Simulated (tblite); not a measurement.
# IPEA1-xTB run of CH8ClNSi2 (SMILES CN([SiH3])[SiH2]Cl)

Aim: the vertical singlet–triplet gap of CH8ClNSi2 at IPEA1-xTB, from 2 runs. 

Program for the calculation: tblite 0.8.0.

33 further runs of the same task are left out: 33 set aside as unsound or not needed.

### 1 The molecule

CH8ClNSi2 has 13 atoms, charge 0, and is taken as a singlet. As SMILES, `CN([SiH3])[SiH2]Cl`. The coordinates come from a PBE0-D4/def2-TZVP relaxation. This is one conformer, not always the lowest.

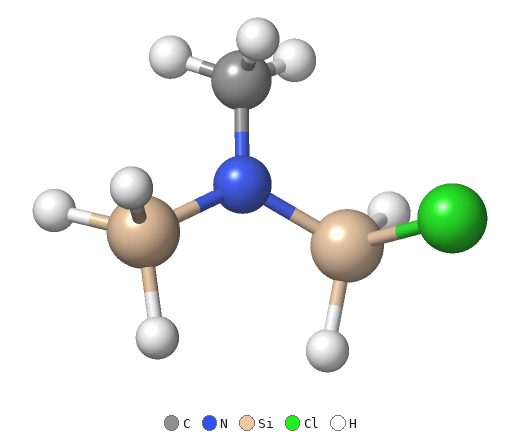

The structure, seen from a chosen angle (carbon grey, nitrogen blue, silicon light orange, chlorine green, hydrogen white).

### 2 Energy and forces at IPEA1-xTB

Contents of job.py:

```python
import json
import numpy as np
from tblite.interface import Calculator

symbols = ["C", "N", "Si", "Si", "Cl", "H", "H", "H", "H", "H", "H", "H", "H"]
numbers = np.array([6, 7, 14, 14, 17, 1, 1, 1, 1, 1, 1, 1, 1])
positions = np.array([
    [-1.497500, 0.222600, -0.020600],
    [-0.061600, -0.036500, -0.138100],
    [0.480200, -1.602400, 0.371800],
    [0.968400, 1.279500, -0.486000],
    [1.193600, 2.564300, 1.117900],
    [-2.074000, -0.629400, -0.393700],
    [-1.782200, 1.094000, -0.616500],
    [-1.798300, 0.411400, 1.015100],
    [-0.213300, -2.645800, -0.431500],
    [1.946500, -1.674800, 0.165100],
    [0.159700, -1.852700, 1.804300],
    [2.311500, 0.767700, -0.826900],
    [0.367200, 2.102100, -1.560900],
]) / 0.5291772  # angstrom to bohr

tb = Calculator("IPEA1-xTB", numbers, positions, charge=0, uhf=0)
tb.set("accuracy", 0.1)
tb.add("spin-polarization", 1.0)
result = tb.singlepoint()

print(f"total energy: {result.get('energy') * 2625.4996:.8f} kJ/mol")
eps = np.atleast_2d(result.get("orbital-energies")) * 27.211386
occ = np.atleast_2d(result.get("orbital-occupations"))
filled = occ.sum(axis=0) if eps.shape[0] == 1 else occ[0]
homo = np.nonzero(filled > 0.5)[0].max()
print(f"HOMO {eps[0, homo]:.4f} eV")
if homo + 1 < eps.shape[1]:
    print(f"LUMO {eps[0, homo + 1]:.4f} eV, gap {eps[0, homo + 1] - eps[0, homo]:.4f} eV")
mu = result.get("dipole") * 2.541746
print(f"Dipole moment: {np.linalg.norm(mu):.4f} D, components " + " ".join(f"{c:.4f}" for c in mu))
q = result.get("charges")
g = result.get("gradient")
print("atom     charge      dE/dx        dE/dy        dE/dz   (Eh/bohr)")
for i, s in enumerate(symbols):
    print(f"{s:<2}{i + 1:<3} {q[i]:9.4f} {g[i, 0]:12.7f} {g[i, 1]:12.7f} {g[i, 2]:12.7f}")
print(f"gradient norm {np.linalg.norm(g):.6f} Eh/bohr")
out = {k: np.asarray(result.get(k)).tolist() for k in ("energy", "gradient", "charges", "dipole", "orbital-energies", "orbital-occupations")}
out.update(symbols=symbols, positions=(positions * 0.529177210903).tolist())
json.dump(out, open("results.json", "w"))
```

Command:

```sh
python job.py
```

Output:

```text
------------------------------------------------------------
  cycle        total energy    energy error   density error
------------------------------------------------------------
      1     -18.89485932882  -1.9072779E+01   3.3678442E-01
      2     -19.02977820751  -1.3491888E-01   1.9066771E-01
      3     -19.00666913599   2.3109072E-02   1.2213423E-01
      4     -19.09936611416  -9.2696978E-02   7.1765189E-03
      5     -19.09959802525  -2.3191109E-04   2.8523907E-03
      6     -19.09964578158  -4.7756332E-05   9.9539731E-04
      7     -19.09965035449  -4.5729087E-06   3.1106652E-04
      8     -19.09965071111  -3.5662432E-07   1.6159977E-04
      9     -19.09965081811  -1.0699838E-07   8.4288577E-05
     10     -19.09965086887  -5.0759787E-08   1.0892730E-05
     11     -19.09965086924  -3.6832049E-10   2.3287945E-06
     12     -19.09965086926  -1.9294788E-11   8.9169389E-07
------------------------------------------------------------

 total:                                   0.055 sec
total energy: -50146.12571737 kJ/mol
HOMO -11.9669 eV
LUMO -5.8368 eV, gap 6.1301 eV
Dipole moment: 2.5537 D, components -1.9698 -0.9635 -1.3088
atom     charge      dE/dx        dE/dy        dE/dz   (Eh/bohr)
C 1      0.0219    0.0262668   -0.0030460    0.0006393
N 2     -0.2326   -0.0023352    0.0109130   -0.0054643
Si3      0.2166   -0.0091196    0.0346715   -0.0094762
Si4      0.2816   -0.0312702   -0.0494050    0.0005267
Cl5     -0.1331    0.0044117    0.0229335    0.0290795
H 6      0.0394   -0.0020970   -0.0014075   -0.0017959
H 7      0.0379   -0.0015115    0.0011956   -0.0016748
H 8      0.0401   -0.0036867    0.0011959    0.0036827
H 9     -0.0627   -0.0108961   -0.0166992   -0.0123982
H 10    -0.0525    0.0231861   -0.0010741   -0.0031431
H 11    -0.0602   -0.0050105   -0.0045972    0.0228811
H 12    -0.0435    0.0220153   -0.0083013   -0.0054351
H 13    -0.0528   -0.0099531    0.0136209   -0.0174217
gradient norm 0.099623 Eh/bohr
```

Wall time 0.39 s (1 thread of Intel Xeon at 2.50GHz (Skylake/Cascade Lake), shared host).

### 3 The triplet at the same level

Contents of molecule.xyz:

```xyz
13

C     -1.497500     0.222600    -0.020600
N     -0.061600    -0.036500    -0.138100
Si     0.480200    -1.602400     0.371800
Si     0.968400     1.279500    -0.486000
Cl     1.193600     2.564300     1.117900
H     -2.074000    -0.629400    -0.393700
H     -1.782200     1.094000    -0.616500
H     -1.798300     0.411400     1.015100
H     -0.213300    -2.645800    -0.431500
H      1.946500    -1.674800     0.165100
H      0.159700    -1.852700     1.804300
H      2.311500     0.767700    -0.826900
H      0.367200     2.102100    -1.560900
```

Contents of script.py:

```python
import json
import numpy as np
from ase.io import read
from tblite.ase import TBLite
from ase.units import Hartree
from ase.units import Debye

system = read("molecule.xyz")
start = system.get_positions()

system.calc = TBLite(
    method="IPEA1-xTB",
    charge=0,
    multiplicity=3,
    accuracy=0.1,
    spin_polarization=1.0,
    verbosity=0,
)
print(f"E: {system.get_potential_energy() / Hartree:.6f} Eh")
print(f"Dipole: {np.linalg.norm(system.get_dipole_moment()) / Debye:.4f} D")
for a, q in zip(system, system.get_charges()):
    print(f"{a.symbol}{a.index + 1} {q:+.4f}")
print("Forces (eV/angstrom):")
for a, F in zip(system, system.get_forces()):
    print(f"{a.symbol:<2} {F[0]:11.6f} {F[1]:11.6f} {F[2]:11.6f}")
json.dump(dict(energy=system.get_potential_energy(), forces=system.get_forces().tolist(), dipole=system.get_dipole_moment().tolist(), charges=system.get_charges().tolist(),
               symbols=system.get_chemical_symbols(), start=start.tolist(), final=system.positions.tolist()), open("results.json", "w"))
```

Command:

```sh
python script.py
```

Output:

```text
E: -18.873617 Eh
Dipole: 1.7472 D
C1 +0.0168
N2 -0.1607
Si3 +0.1028
Si4 +0.2585
Cl5 -0.0991
H6 +0.0108
H7 -0.0004
H8 +0.0347
H9 -0.0227
H10 -0.0458
H11 -0.0124
H12 -0.0342
H13 -0.0486
Forces (eV/angstrom):
C     0.005299    0.120542   -0.865547
N    -2.686587    0.358212    0.469553
Si    0.833167   -3.053044    0.836280
Si    1.968029    3.387029   -0.262100
Cl   -0.138687   -1.221674   -1.475467
H     0.133173    0.055111    0.383412
H     0.081191   -0.078437    0.316113
H     0.176022   -0.145811   -0.162173
H     0.773692    0.751778    0.860661
H    -1.181611   -0.021836    0.186897
H     0.332940    0.050824   -1.329719
H    -1.155804    0.548378    0.202828
H     0.859176   -0.751073    0.839261
```

Wall time 1.8 s (1 thread of Intel Xeon at 2.50GHz (Skylake/Cascade Lake), shared host).

### 4 Outcome

At IPEA1-xTB:

| quantity | value |
| --- | --- |
| singlet: total energy | -19.09965 Eh |
| singlet: dipole moment | 2.55 D |
| singlet: HOMO energy | -11.97 eV |
| singlet: LUMO energy | -5.84 eV |
| singlet: HOMO–LUMO gap | 6.13 eV |
| singlet: largest force on an atom | 3.007 eV/Å |
| triplet: total energy | -18.87362 Eh |
| triplet: dipole moment | 1.75 D |
| triplet: largest force on an atom | 3.926 eV/Å |
| vertical energy of the triplet above the singlet | 6.151 eV |

In words: At this shape the triplet lies 6.15 eV (593 kJ/mol) above the singlet. The largest force (singlet) is 3.01 eV/Å: the shape isn't a stationary point for this species at this level. Mulliken charges (singlet) run from -0.23 on N2 to +0.28 on Si4.
